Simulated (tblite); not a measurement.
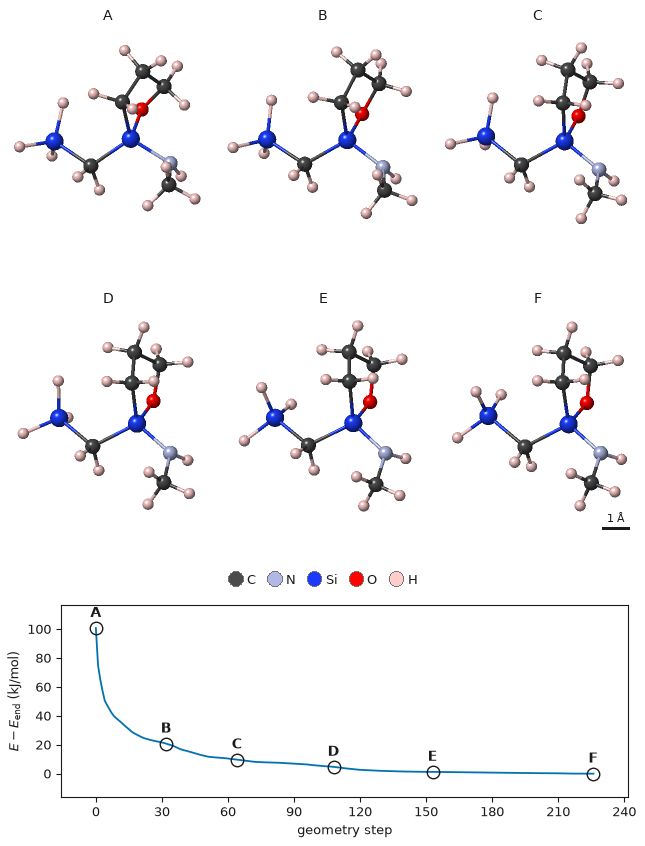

Frames of a relaxation of C$_{5}$H$_{15}$NOSi$_{2}$, marked on the history of the run. A ball-and-stick model, seen at a tilt.

All numbers below come from tblite, GFN2-xTB geometry optimisation, gas phase. 

> Describe the path.

The atom that moves furthest after the best rigid fit is an H atom (1.87 Å). By element the largest moves are H 1.87 Å, O 0.72 Å, C 0.64 Å, N 0.55 Å, Si 0.43 Å. Near-neighbour distances that change, for instance: O–Si 1.735 → 1.641 Å, C–Si 1.832 → 1.903 Å, C–C 1.487 → 1.528 Å, C–H 1.126 → 1.089 Å. Among the angles between lasting bonds that change: Si–O–C 96.9° → 113.5°, C–C–H 105.3° → 113.0°, C–N–Si 114.2° → 121.9°. Among other motions, torsion angles change about C–Si by about 55°, C–Si by about 45°, O–Si by about 45°. Over 226 geometry steps the energy falls by 100.7 kJ/mol. The run took 2.8 s on 1 thread of Intel(R) Xeon(R) Platinum 8488C, on a shared host. From step 0 to 32: an H atom moves most (0.60 Å), energy −79.9 kJ/mol. From step 32 to 64: an H atom moves most (0.62 Å), energy −11.0 kJ/mol. From step 64 to 108: an H atom moves most (0.60 Å), energy −5.09 kJ/mol. From step 108 to 153: H atoms move most (0.64 Å), energy −3.44 kJ/mol. From step 153 to 226: an H atom moves most (0.48 Å), energy −1.25 kJ/mol.
